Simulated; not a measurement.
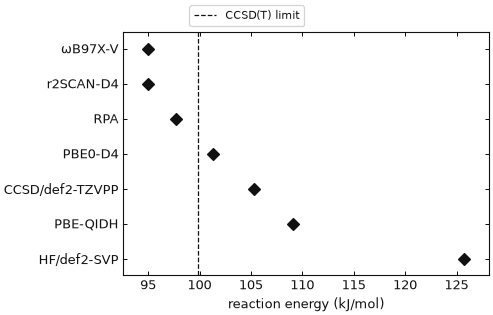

Electronic reaction energy of BNH₃TeF (NB(F)[TeH]) + CHF₃ (FC(F)F) → CHF₃Te (FC(F)(F)[TeH]) + BNH₃F (NBF) (SMILES in brackets) at several levels (functionals in def2-TZVPP unless a basis is named), isolated molecules at PBE0-D4 triple-zeta geometries, minima by their frequencies, no zero-point or thermal terms. The line is frozen-core CCSD(T) at the basis limit (MP2 extrapolated from triple and quadruple zeta, plus CCSD(T) less MP2 in a smaller set). RPA and PBE-QIDH hold a correlation term that converges slowly with the basis, so part of the distance to the limit is basis error. No dispersion term is added to PBE-QIDH. The distance of CCSD/def2-TZVPP and HF/def2-SVP to the limit includes basis error. Core potentials past Kr.

Q: What range do the values span, the line included?

A: From 95.0 kJ/mol (ωB97X-V) to 125.7 kJ/mol (HF/def2-SVP).

Q: Which level comes closest to the line (CCSD(T) limit), and which misses most?

A: Closest PBE0-D4 (101.3 kJ/mol), against 99.9 kJ/mol; farthest HF/def2-SVP (125.7 kJ/mol).

Note: outer-core shells are correlated without core-valence functions, which makes the correlated values less sure; spin-orbit coupling is left out, and with Te it can shift these values.
